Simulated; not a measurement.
# Lu3N2: from a guess to a relaxed structure, part 2 of 3

The task: take a trial cell of Lu3N2 to zero force and stress.

DFT PBE, scalar-relativistic, plane waves, PAW. Earlier steps stand in the parts before.

## (3) Rough relaxation on the coarse mesh

Changes to input.yaml since step 2:

```diff
@@ -24 +24,6 @@
   eigenvalues: true
+relax:
+  adjacent_minimum: "off"
+  f_tol: 0.04
+  max_steps: 70
+  cell: { stress_tol: 0.4 }
```

The run is started by

```
$ dft run input.yaml --threads 1 --pin off --max-ram 2560MiB --backend cpu --events-out ev --progress --plain --runs-dir out
```

The program printed:

```text
Warning: RAYON_NUM_THREADS=1 ignored (pool sized by the plan → 1); use --threads N
Engine: dft, x86_64-unknown-linux-gnu
Pseudopotentials: kind: paw
Pseudopotential: Lu, paw, valence charge 25, recommended cutoff 420 eV (normal), Lu.paw
Pseudopotential: N, paw, valence charge 5, recommended cutoff 420 eV (normal), N.paw
Functional definition: PBE
  parameter kappa = 0.804
  parameter beta = 0.06672455060314922
  exchange = pbe_x(kappa = kappa, mu = beta*pi^2/3)
  correlation = pbe_c(beta = beta)
Crystal: 5 atoms, lattice volume = 106.150 Å³
Basis set: ecut = 420 eV, 2075 PW (Γ), exchange–correlation on 72×72×60 points (8 copies of the dense FFT grid, shifted against one another)
Bands: 51, of which v1, the nominal top of the filled ones, is band 43 counted from 1 (42 counted from 0)
Symmetry: 16 space group operations
Space group: P4/mmm (ITA 123), of the structure as read, at distance tolerance 4.7e-5 Å
k-points: 18 of 64
Non-local potential: Lu, projectors of the file, l = 0: 3, l = 1: 2, l = 2: 2, l = 3: 3
Non-local potential: N, projectors of the file, l = 0: 2, l = 1: 2, l = 2: 1
PAW form: soft (Blöchl's): semilocal exchange-correlation on the pseudo side does not see the compensation charge
PAW one-centre angular grid: Lu, 590 points (default); XC on 64 Gauss nodes
PAW one-centre angular grid: N, 110 points (default); XC on 64 Gauss nodes
Initial density: superposition of atomic densities (neutral atoms: chi_scale 0, normalization atom), corrected by the library's trained network
Initial wavefunctions: pseudopotential atomic-orbital guess
Functional: x = pbe(κ = 0.804, μ = 0.2195149727645171), c = pbe(β = 0.06672455060314922)
SCF iter   1: F=—  HF=-44956.218294 eV  |F-HF|=—  |Δ(HF+E_count)|=         —  Δρ=2.43e-2  dr2=1.27e0  ethr=1.77e-3  ⟨swp⟩=8.0  Hψ=4364  notcnv=0  defer=1
preconditioner: auto → LDOS  [metal: Δε(μ)=0.045 eV  Ē_g=11.909 eV  σ=0.100 eV  W_gap=0.25  n_scr=30 (ndim 8)  ℏωp=32.0 eV  f_vac=0.108  D(μ)=6.92/eV (n_scr^D=80)  β→1.0]
SCF iter   2: F=—  HF=-44956.067978 eV  |F-HF|=—  |Δ(HF+E_count)|=   1.50e-1  Δρ=9.55e-3  dr2=4.41e-2  ethr=1.50e-3  ⟨swp⟩=3.0  Hψ=1693  notcnv=0  defer=40
SCF iter   3: F=—  HF=-44956.088226 eV  |F-HF|=—  |Δ(HF+E_count)|=   2.02e-2  Δρ=5.31e-3  dr2=1.85e-2  ethr=5.19e-5  ⟨swp⟩=3.3  Hψ=2585  notcnv=0  defer=40
SCF iter   4: F=—  HF=-44956.075961 eV  |F-HF|=—  |Δ(HF+E_count)|=   1.23e-2  Δρ=3.27e-3  dr2=1.17e-2  ethr=2.18e-5  ⟨swp⟩=3.8  Hψ=2699  notcnv=0  defer=44
SCF iter   5: F=—  HF=-44956.070755 eV  |F-HF|=—  |Δ(HF+E_count)|=   5.21e-3  Δρ=7.77e-4  dr2=7.40e-4  ethr=1.38e-5  ⟨swp⟩=3.1  Hψ=1734  notcnv=0  defer=44
SCF iter   6: F=—  HF=-44956.070595 eV  |F-HF|=—  |Δ(HF+E_count)|=   1.60e-4  Δρ=2.34e-4  dr2=5.46e-5  ethr=8.70e-7  ⟨swp⟩=3.1  Hψ=1826  notcnv=0  defer=44
SCF iter   7: F=—  HF=-44956.070755 eV  |F-HF|=—  |Δ(HF+E_count)|=   1.60e-4  Δρ=1.26e-4  dr2=1.16e-5  ethr=6.43e-8  ⟨swp⟩=3.2  Hψ=2146  notcnv=0  defer=44
SCF iter   8: F=—  HF=-44956.070750 eV  |F-HF|=—  |Δ(HF+E_count)|=   5.06e-6  Δρ=5.23e-5  dr2=3.61e-6  ethr=1.37e-8  ⟨swp⟩=3.3  Hψ=2049  notcnv=0  defer=44
SCF iter   9: F=—  HF=-44956.070750 eV  |F-HF|=—  |Δ(HF+E_count)|=   1.92e-8  Δρ=2.35e-5  dr2=9.66e-7  ethr=4.25e-9  ⟨swp⟩=2.1  Hψ=1328  notcnv=0  defer=44
SCF iter  10: F=-44956.070750 eV  HF=-44956.070750 eV  |F-HF|=6.37e-8  |Δ(HF+E_count)|=   6.41e-8  Δρ=7.53e-6  dr2=7.10e-8  ethr=1.18e-10  ⟨swp⟩=14.6  Hψ=6969  notcnv=0
SCF 1 converged in 10 iterations: F = -44956.070750 eV  dr2 = 7.10e-8
relax step   1: F+E_penalty+E_count = -44956.07074958 eV  Δ(F+E_penalty+E_count) = +0.000e0 eV  max|allowed force component| = 6.374e-29 eV/Å  Δτ_max = 0.0000 Å  P = +11.588 GPa  Ω = 106.150 Å³  (10 SCF iters, dr2 threshold 1.00e-7 eV, accepted)
Crystal: 5 atoms, lattice volume = 113.139 Å³
Basis set: ecut = 420 eV, 2199 PW (Γ), exchange–correlation on 72×72×60 points (8 copies of the dense FFT grid, shifted against one another)
Initial density: handed on by an earlier stage of this run
Initial wavefunctions: those handed on with the density
SCF iter   1: F=—  HF=-44958.575751 eV  |F-HF|=—  |Δ(HF+E_count)|=         —  Δρ=4.77e-2  dr2=5.42e0  ethr=3.10e-3  ⟨swp⟩=12.8  Hψ=5809  notcnv=0
preconditioner: auto → LDOS  [metal: Δε(μ)=0.041 eV  Ē_g=11.854 eV  σ=0.100 eV  W_gap=0.23  n_scr=30 (ndim 8)  ℏωp=31.0 eV  f_vac=0.164  D(μ)=2.45/eV (n_scr^D=18)  β→1.0]
SCF iter   2: F=—  HF=-44958.636801 eV  |F-HF|=—  |Δ(HF+E_count)|=   6.10e-2  Δρ=5.89e-2  dr2=6.35e0  ethr=3.10e-3  ⟨swp⟩=4.6  Hψ=1967  notcnv=0  defer=46
SCF iter   3: F=—  HF=-44958.053204 eV  |F-HF|=—  |Δ(HF+E_count)|=   5.84e-1  Δρ=2.03e-2  dr2=6.38e-1  ethr=3.10e-3  ⟨swp⟩=3.6  Hψ=1574  notcnv=0  defer=37
SCF iter   4: F=—  HF=-44958.013748 eV  |F-HF|=—  |Δ(HF+E_count)|=   3.95e-2  Δρ=2.78e-3  dr2=6.54e-3  ethr=7.51e-4  ⟨swp⟩=3.4  Hψ=1731  notcnv=0  defer=33
SCF iter   5: F=—  HF=-44958.014773 eV  |F-HF|=—  |Δ(HF+E_count)|=   1.02e-3  Δρ=1.24e-3  dr2=1.21e-3  ethr=7.69e-6  ⟨swp⟩=3.1  Hψ=2441  notcnv=0  defer=32
SCF iter   6: F=—  HF=-44958.014722 eV  |F-HF|=—  |Δ(HF+E_count)|=   5.11e-5  Δρ=4.78e-4  dr2=2.65e-4  ethr=1.42e-6  ⟨swp⟩=3.0  Hψ=2381  notcnv=0  defer=32
SCF iter   7: F=—  HF=-44958.014756 eV  |F-HF|=—  |Δ(HF+E_count)|=   3.42e-5  Δρ=2.97e-4  dr2=1.17e-4  ethr=3.11e-7  ⟨swp⟩=3.8  Hψ=2552  notcnv=0  defer=32
SCF iter   8: F=—  HF=-44958.014732 eV  |F-HF|=—  |Δ(HF+E_count)|=   2.36e-5  Δρ=1.22e-4  dr2=1.56e-5  ethr=1.38e-7  ⟨swp⟩=4.3  Hψ=2361  notcnv=0  defer=32
SCF iter   9: F=—  HF=-44958.014731 eV  |F-HF|=—  |Δ(HF+E_count)|=   1.26e-6  Δρ=5.21e-5  dr2=2.43e-6  ethr=1.84e-8  ⟨swp⟩=3.2  Hψ=2033  notcnv=0  defer=32
SCF iter  10: F=-44958.014732 eV  HF=-44958.014732 eV  |F-HF|=7.22e-8  |Δ(HF+E_count)|=   7.78e-7  Δρ=1.14e-5  dr2=1.18e-7  ethr=5.88e-10  ⟨swp⟩=17.3  Hψ=7447  notcnv=0
SCF 2 converged in 10 iterations: F = -44958.014732 eV  dr2 = 1.18e-7
relax step   2: F+E_penalty+E_count = -44958.01473193 eV  Δ(F+E_penalty+E_count) = -1.944e0 eV  max|allowed force component| = 7.447e-29 eV/Å  Δτ_max = 0.0000 Å  P = +8.595 GPa  Ω = 113.139 Å³  energy of the carried Pulay correction = -7.530e-3 eV  (10 SCF iters, dr2 threshold 5.00e-7 eV, accepted)
Crystal: 5 atoms, lattice volume = 119.387 Å³
Basis set: ecut = 420 eV, 2341 PW (Γ), exchange–correlation on 72×72×60 points (8 copies of the dense FFT grid, shifted against one another)
SCF iter   1: F=—  HF=-44959.586232 eV  |F-HF|=—  |Δ(HF+E_count)|=         —  Δρ=3.46e-2  dr2=2.81e0  ethr=3.10e-3  ⟨swp⟩=12.4  Hψ=5625  notcnv=0
preconditioner: auto → LDOS  [metal: Δε(μ)=0.020 eV  Ē_g=11.755 eV  σ=0.100 eV  W_gap=0.11  n_scr=30 (ndim 8)  ℏωp=30.2 eV  f_vac=0.173  D(μ)=7.49/eV (n_scr^D=76)  β→1.0]
SCF iter   2: F=—  HF=-44959.391123 eV  |F-HF|=—  |Δ(HF+E_count)|=   1.95e-1  Δρ=2.29e-2  dr2=3.87e-1  ethr=3.10e-3  ⟨swp⟩=3.4  Hψ=1885  notcnv=0  defer=44
SCF iter   3: F=—  HF=-44959.368697 eV  |F-HF|=—  |Δ(HF+E_count)|=   2.24e-2  Δρ=8.95e-3  dr2=8.66e-2  ethr=4.55e-4  ⟨swp⟩=3.2  Hψ=2554  notcnv=0  defer=44
SCF iter   4: F=—  HF=-44959.354026 eV  |F-HF|=—  |Δ(HF+E_count)|=   1.47e-2  Δρ=4.03e-3  dr2=1.06e-2  ethr=1.02e-4  ⟨swp⟩=3.0  Hψ=2678  notcnv=0  defer=42
SCF iter   5: F=—  HF=-44959.354156 eV  |F-HF|=—  |Δ(HF+E_count)|=   1.30e-4  Δρ=1.04e-3  dr2=1.81e-3  ethr=1.25e-5  ⟨swp⟩=3.0  Hψ=2347  notcnv=0  defer=42
SCF iter   6: F=—  HF=-44959.354051 eV  |F-HF|=—  |Δ(HF+E_count)|=   1.05e-4  Δρ=5.57e-4  dr2=3.97e-4  ethr=2.13e-6  ⟨swp⟩=3.1  Hψ=2249  notcnv=0  defer=42
SCF iter   7: F=—  HF=-44959.353860 eV  |F-HF|=—  |Δ(HF+E_count)|=   1.90e-4  Δρ=3.71e-4  dr2=2.78e-4  ethr=4.67e-7  ⟨swp⟩=3.0  Hψ=2309  notcnv=0  defer=44
SCF iter   8: F=—  HF=-44959.353840 eV  |F-HF|=—  |Δ(HF+E_count)|=   2.01e-5  Δρ=1.67e-4  dr2=5.10e-5  ethr=3.27e-7  ⟨swp⟩=2.7  Hψ=1536  notcnv=0  defer=44
SCF iter   9: F=—  HF=-44959.353845 eV  |F-HF|=—  |Δ(HF+E_count)|=   4.11e-6  Δρ=7.35e-5  dr2=5.31e-6  ethr=6.00e-8  ⟨swp⟩=3.0  Hψ=2148  notcnv=0  defer=44
SCF iter  10: F=—  HF=-44959.353844 eV  |F-HF|=—  |Δ(HF+E_count)|=   3.05e-7  Δρ=2.83e-5  dr2=1.42e-6  ethr=6.24e-9  ⟨swp⟩=3.1  Hψ=2053  notcnv=0  defer=44
SCF iter  11: F=-44959.353844 eV  HF=-44959.353844 eV  |F-HF|=1.36e-7  |Δ(HF+E_count)|=   2.13e-7  Δρ=1.13e-5  dr2=1.76e-7  ethr=5.88e-10  ⟨swp⟩=15.9  Hψ=6628  notcnv=0
SCF 3 converged in 11 iterations: F = -44959.353844 eV  dr2 = 1.76e-7
relax step   3: F+E_penalty+E_count = -44959.35384385 eV  Δ(F+E_penalty+E_count) = -1.339e0 eV  max|allowed force component| = 1.590e-28 eV/Å  Δτ_max = 0.0000 Å  P = +6.252 GPa  Ω = 119.387 Å³  energy of the carried Pulay correction = -1.339e-2 eV  (11 SCF iters, dr2 threshold 5.00e-7 eV, accepted)
[... from here on, the SCF cycles and remarks between the steps are left out ...]
relax step   4: F+E_penalty+E_count = -44960.00067155 eV  Δ(F+E_penalty+E_count) = -6.468e-1 eV  max|allowed force component| = 5.033e-28 eV/Å  Δτ_max = 0.0000 Å  P = +5.449 GPa  Ω = 127.154 Å³  energy of the carried Pulay correction = -2.091e-2 eV  (11 SCF iters, dr2 threshold 5.00e-7 eV, accepted)
relax step   5: F+E_penalty+E_count = -44960.26034352 eV  Δ(F+E_penalty+E_count) = -2.597e-1 eV  max|allowed force component| = 5.721e-28 eV/Å  Δτ_max = 0.0000 Å  P = -0.281 GPa  Ω = 141.472 Å³  energy of the carried Pulay correction = -3.578e-2 eV  (11 SCF iters, dr2 threshold 5.00e-7 eV, accepted)
relax step   6: F+E_penalty+E_count = -44960.32536883 eV  Δ(F+E_penalty+E_count) = -6.503e-2 eV  max|allowed force component| = 2.998e-29 eV/Å  Δτ_max = 0.0000 Å  P = -0.304 GPa  Ω = 145.552 Å³  energy of the carried Pulay correction = -3.889e-2 eV  (10 SCF iters, dr2 threshold 5.00e-7 eV, accepted)
relax step   7: F+E_penalty+E_count = -44960.32676184 eV  Δ(F+E_penalty+E_count) = -1.393e-3 eV  max|allowed force component| = 2.331e-28 eV/Å  Δτ_max = 0.0000 Å  P = +0.045 GPa  Ω = 144.741 Å³  energy of the carried Pulay correction = -3.812e-2 eV  (7 SCF iters, dr2 threshold 4.75e-7 eV, accepted)
relax step   8: F+E_penalty+E_count = -44960.76136580 eV  Δ(F+E_penalty+E_count) = -4.346e-1 eV  max|allowed force component| = 1.717e-28 eV/Å  Δτ_max = 0.0000 Å  P = +2.991 GPa  Ω = 144.741 Å³  stress off target by 4.20e0 GPa  SCF on the basis re-selected at this cell (its energy is not comparable with the rows above)  (10 SCF iters)
relax step   9: F+E_penalty+E_count = -44960.95831727 eV  Δ(F+E_penalty+E_count) = -1.970e-1 eV  max|allowed force component| = 5.274e-29 eV/Å  Δτ_max = 0.0000 Å  P = +2.070 GPa  Ω = 154.342 Å³  energy of the carried Pulay correction = -1.146e-2 eV  (11 SCF iters, dr2 threshold 5.00e-7 eV, accepted)
relax step  10: F+E_penalty+E_count = -44961.08916815 eV  Δ(F+E_penalty+E_count) = -1.309e-1 eV  max|allowed force component| = 1.067e-28 eV/Å  Δτ_max = 0.0000 Å  P = +0.771 GPa  Ω = 166.691 Å³  energy of the carried Pulay correction = -3.405e-2 eV  (9 SCF iters, dr2 threshold 5.00e-7 eV, accepted)
relax step  11: F+E_penalty+E_count = -44961.10083307 eV  Δ(F+E_penalty+E_count) = -1.166e-2 eV  max|allowed force component| = 2.201e-29 eV/Å  Δτ_max = 0.0000 Å  P = -0.165 GPa  Ω = 176.035 Å³  energy of the carried Pulay correction = -5.300e-2 eV  (9 SCF iters, dr2 threshold 5.00e-7 eV, accepted)
Basis set: ecut = 420 eV, 3433 PW (Γ), exchange–correlation on 90×90×60 points (8 copies of the dense FFT grid, shifted against one another)
iter 1 solved again at ethr=1.77e-6 eV; its pass at ethr=3.10e-3 eV (dr2=1.50e-3 eV) is discarded
SCF iter   1: F=—  HF=-44961.177664 eV  |F-HF|=—  |Δ(HF+E_count)|=         —  Δρ=1.16e-3  dr2=8.13e-4  ethr=1.77e-6  ⟨swp⟩=4.0  Hψ=7135  notcnv=0
preconditioner: auto → LDOS  [metal: Δε(μ)=0.052 eV  Ē_g=11.432 eV  σ=0.100 eV  W_gap=0.29  n_scr=38 (ndim 8)  ℏωp=24.9 eV  f_vac=0.260  D(μ)=3.47/eV (n_scr^D=18)  β→1.0]
SCF iter   2: F=—  HF=-44961.182450 eV  |F-HF|=—  |Δ(HF+E_count)|=   4.79e-3  Δρ=9.34e-4  dr2=1.80e-3  ethr=9.56e-7  ⟨swp⟩=3.3  Hψ=2194  notcnv=0
SCF iter   3: F=—  HF=-44961.181990 eV  |F-HF|=—  |Δ(HF+E_count)|=   4.60e-4  Δρ=2.27e-4  dr2=4.67e-5  ethr=9.56e-7  ⟨swp⟩=3.2  Hψ=2260  notcnv=0
SCF iter   4: F=—  HF=-44961.182039 eV  |F-HF|=—  |Δ(HF+E_count)|=   4.81e-5  Δρ=1.04e-4  dr2=9.88e-6  ethr=5.49e-8  ⟨swp⟩=3.0  Hψ=2298  notcnv=0
SCF iter   5: F=—  HF=-44961.181991 eV  |F-HF|=—  |Δ(HF+E_count)|=   4.74e-5  Δρ=3.26e-5  dr2=8.45e-7  ethr=1.16e-8  ⟨swp⟩=2.9  Hψ=1890  notcnv=0
SCF iter   6: F=—  HF=-44961.181991 eV  |F-HF|=—  |Δ(HF+E_count)|=   4.72e-7  Δρ=1.27e-5  dr2=2.84e-7  ethr=9.94e-10  ⟨swp⟩=3.0  Hψ=2145  notcnv=0
SCF iter   7: F=—  HF=-44961.181991 eV  |F-HF|=—  |Δ(HF+E_count)|=   8.13e-8  Δρ=2.62e-6  dr2=2.94e-8  ethr=3.34e-10  ⟨swp⟩=2.7  Hψ=1895  notcnv=0
SCF iter   8: F=-44961.181991 eV  HF=-44961.181991 eV  |F-HF|=3.49e-10  |Δ(HF+E_count)|=   1.16e-8  Δρ=7.06e-7  dr2=2.12e-9  ethr=3.76e-12  ⟨swp⟩=6.8  Hψ=6016  notcnv=0
SCF 12 converged in 8 iterations: F = -44961.181991 eV  dr2 = 2.12e-9
relax step  12: F+E_penalty+E_count = -44961.18199069 eV  Δ(F+E_penalty+E_count) = -8.116e-2 eV  max|allowed force component| = 1.842e-29 eV/Å  Δτ_max = 0.0000 Å  P = +0.153 GPa  Ω = 176.035 Å³  stress off target by 3.66e-1 GPa  SCF on the basis re-selected at this cell (its energy is not comparable with the rows above)  (8 SCF iters)
basis re-selected at this cell: Δ(F+E_penalty+E_count) = -8.116e-2 eV, ΔP = +0.318 GPa vs the last step (what re-selecting the basis moved, of the pressure what is left beyond the Pulay correction that the steps carried, after the strain that the cell walked since its last selection, with what the two solves' SCF thresholds leave and, on support functions, any second-order correction that the steps lacked; it is no measure of the basis error at this ecutwfc). The dense FFT grid was sized anew with the basis: this SCF ran on 45×45×30 points, the steps before it on 40×40×30, so part of this shift can come from that change (see relax.cell in the input reference). This SCF's stress stands 3.66e-1 GPa from its target on what of the cell is left free (relax.cell.stress_tol is 4.00e-1 GPa) and its largest allowed force component is 1.84e-29 eV/Å (relax.f_tol is 4.00e-2 eV/Å): within both
SCF converged after 8 iterations
Free energy (F): -44961.181991 eV
Harris-Foulkes:  -44961.181991 eV  (|F-HF|=3.49e-10)
Internal energy: -44961.164583 eV  (E = F + TS)
E sigma→0 (E₀):  -44961.173287 eV
Entropy (-TS):   -0.017408 eV (-3.482 meV/atom)
Fermi energy:    5.851027 eV
--- Per-component energies (eV) ---
  E_band       = -618.341084
  E_kinetic    = 1505.864655
  E_local      = -27028.511208  (includes V_loc(G=0)·N_el)
  E_nonlocal   = 1821.746417
  E_hartree    = 11490.910238
  E_xc         = -769.313194
  E_vxc        = -920.038156  (∫ρ·V_xc dr)
  E_paw        = -22375.374395  (= ΣΔE_a)
  E_vpaw       = 1020.773589  (= ΣTr[D̂ρ^β])
  E_aug_tail   = 0.000288  (compensation charges beyond the density's cutoff)
  E_ewald      = -9606.487385
  E_smearing   = -0.017408  (= −TS)
  E_closure    = -0.000000  (closes the sum)
  Σ components = -44961.181991   (vs F -44961.181991, Δ=0.00e0)
--- Forces (eV/Å), atoms counted from 1 ---
  atom   1  Lu     0.00000000     0.00000000     0.00000000
  atom   2  Lu     0.00000000    -0.00000000     0.00000000
  atom   3  Lu    -0.00000000     0.00000000     0.00000000
  atom   4  N      0.00000000     0.00000000     0.00000000
  atom   5  N      0.00000000     0.00000000     0.00000000
  max |Σ_I F_I| component: 3.41e-29 eV/Å
--- Stress (GPa, compression-positive) ---
        0.365913       0.000000       0.000000
        0.000000       0.365913       0.000000
        0.000000       0.000000      -0.271743
  P = ⅓ Tr σ = 0.1534 GPa (1.534 kbar)
--- Band table (eV; the first three rows and the last of 18) ---
  k-point 0: bands = ["-51.8891", "-49.7489", "-49.7488", "-22.6867", "-22.4449", "-22.4449", "-20.7179", "-20.7179", "-20.5153", "-20.5153", "-20.3768", "-20.3760", "-7.1454", "-7.1010", "-0.6356", "-0.6331", "-0.6331", "-0.5964", "-0.5765", "-0.5136", "-0.5136", "1.2694", "1.2702", "1.2875", "1.2875", "1.2881", "1.2881", "1.3708", "1.3708", "1.3855", "1.3855", "1.4264", "1.4287", "1.4297", "1.4302", "2.4737", "4.3347", "4.3347", "5.1209", "5.1209", "5.3913", "5.6381", "5.6911", "6.3904", "6.4755", "6.7642", "7.5477", "7.5477", "8.7615", "8.7615", "9.2481"]
  k-point 1: bands = ["-51.8887", "-49.7483", "-49.7482", "-22.7066", "-22.4430", "-22.4430", "-20.7135", "-20.7135", "-20.5108", "-20.5108", "-20.4666", "-20.4655", "-6.3838", "-6.3412", "-0.6421", "-0.6292", "-0.6292", "-0.5976", "-0.5776", "-0.5134", "-0.5134", "1.2887", "1.2887", "1.2890", "1.2890", "1.2923", "1.3079", "1.4183", "1.4183", "1.4242", "1.4258", "1.4283", "1.4289", "1.4330", "1.4330", "2.8876", "3.7053", "3.7053", "4.2446", "4.2630", "4.4052", "4.4052", "5.5068", "5.8759", "6.2253", "6.9940", "7.8488", "7.8488", "8.3465", "8.3465", "9.3780"]
  k-point 2: bands = ["-51.8883", "-49.7478", "-49.7477", "-22.7265", "-22.4412", "-22.4412", "-20.7091", "-20.7091", "-20.5533", "-20.5519", "-20.5063", "-20.5063", "-5.4118", "-5.3738", "-0.6479", "-0.6252", "-0.6252", "-0.5988", "-0.5787", "-0.5132", "-0.5132", "1.2894", "1.2894", "1.2898", "1.2898", "1.4217", "1.4220", "1.4245", "1.4269", "1.4793", "1.4793", "1.4974", "1.4974", "1.5991", "1.6195", "1.8210", "1.9847", "3.1931", "3.1931", "3.5727", "3.8609", "3.8609", "5.6083", "6.0843", "7.0647", "7.3437", "7.6684", "7.6684", "8.4760", "8.4760", "9.3182"]
  k-point 17: bands = ["-51.8882", "-49.7478", "-49.7478", "-22.7261", "-22.4236", "-22.4236", "-20.7139", "-20.7049", "-20.5529", "-20.5529", "-20.5359", "-20.5261", "-5.3931", "-5.3931", "-0.6489", "-0.6268", "-0.6268", "-0.5990", "-0.5812", "-0.5160", "-0.5160", "1.2812", "1.2824", "1.2865", "1.2933", "1.4217", "1.4217", "1.4242", "1.4242", "1.4776", "1.4806", "1.4908", "1.4960", "1.6069", "1.6069", "1.9590", "1.9590", "3.0630", "3.5251", "3.7745", "3.9854", "5.0780", "5.9260", "5.9260", "6.7549", "6.7549", "6.7716", "7.3170", "8.5112", "8.7648", "8.7648"]
--- Relaxed structure (10 steps of the walk, 10 accepted, 2 SCFs on fresh bases) ---
  F+E_penalty+E_count = -44961.18199069 eV   max|allowed force component| = 1.842e-29 eV/Å   (the final SCF, on the basis selected at the relaxed cell)
  cell:  # Å, volume = 176.0349 Å³
    - [6.581319162942405, 3.3852650302713824e-33, 0.0]
    - [3.3852650302713824e-33, 6.581319162942405, 0.0]
    - [0.0, 0.0, 4.06417872014939]
  atoms:
    - { symbol: Lu, position: [3.2073775255118843e-34, 5.016208600540253e-36, 0.49999999999999994] }
    - { symbol: Lu, position: [0.5, 5.365569386217795e-36, 0.49999999999999994] }
    - { symbol: Lu, position: [-1.567459989253554e-34, 0.5, 0.49999999999999994] }
    - { symbol: N, position: [0.5, 3.327931607897484e-36, 0.0] }
    - { symbol: N, position: [-9.033173320891031e-35, 0.5, 0.0] }
```

It took 5.3 min on 1 thread of Intel Xeon at 2.50GHz (Skylake/Cascade Lake), shared host; peak memory 0.49 GiB.

Relaxation path:

| step | energy from step 1 (eV/cell) | largest force component (eV/Å) | pressure (GPa) | volume (Å³) |
| --- | --- | --- | --- | --- |
| 1 | 0.0000 | 0.0000 | 11.59 | 106.15 |
| 2 | -1.9440 | 0.0000 | 8.59 | 113.14 |
| 3 | -3.2831 | 0.0000 | 6.25 | 119.39 |
| 4 | -3.9299 | 0.0000 | 5.45 | 127.15 |
| 5 | -4.1896 | 0.0000 | -0.28 | 141.47 |
| 6 | -4.2546 | 0.0000 | -0.30 | 145.55 |
| 7 | -4.2560 | 0.0000 | 0.04 | 144.74 |
| 8 | -4.6906 | 0.0000 | 2.99 | 144.74 |
| 9 | -4.8876 | 0.0000 | 2.07 | 154.34 |
| 10 | -5.0184 | 0.0000 | 0.77 | 166.69 |
| 11 | -5.0301 | 0.0000 | -0.16 | 176.03 |
| 12 | -5.1112 | 0.0000 | 0.15 | 176.03 |

Step 1 is the start. Steps 8, 12 each repeat the geometry before them on a plane-wave basis chosen anew, so the energy can jump there without any move.

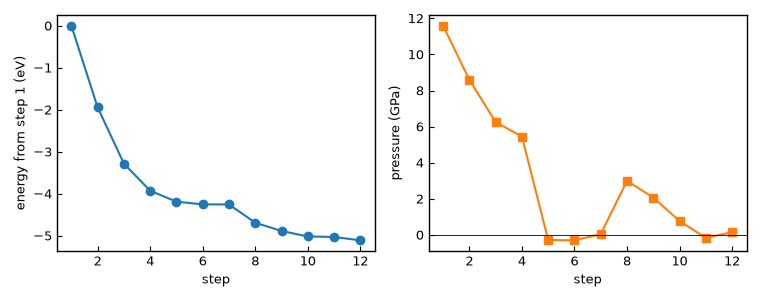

Energy and pressure along the relaxation.

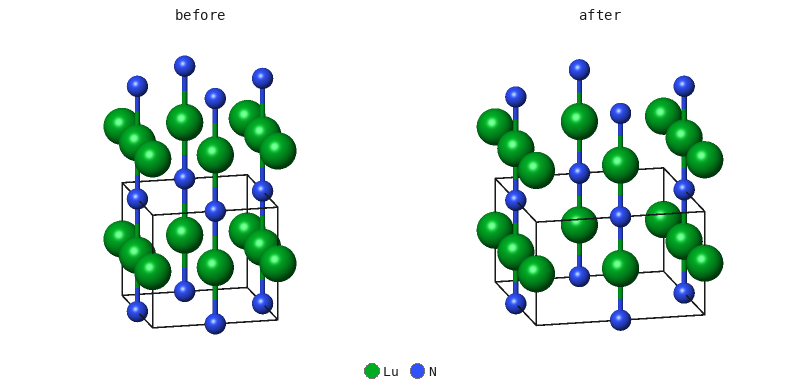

Before and after, at one scale.

|  | before | after | change |
| --- | --- | --- | --- |
| a (Å) | 4.896 | 6.581 | +34.4 % |
| b (Å) | 4.896 | 6.581 | +34.4 % |
| c (Å) | 4.429 | 4.064 | -8.2 % |
| volume (Å³/atom) | 21.23 | 35.21 | +65.8 % |
| shortest distance (Å) | 2.214 | 2.032 | -8.2 % |
| space group (0.01 Å) | P4/mmm | P4/mmm | same |

The run keeps the 16 symmetry operations of the start, so it could not have lowered the symmetry.

(Continued in part 3 of 3.)
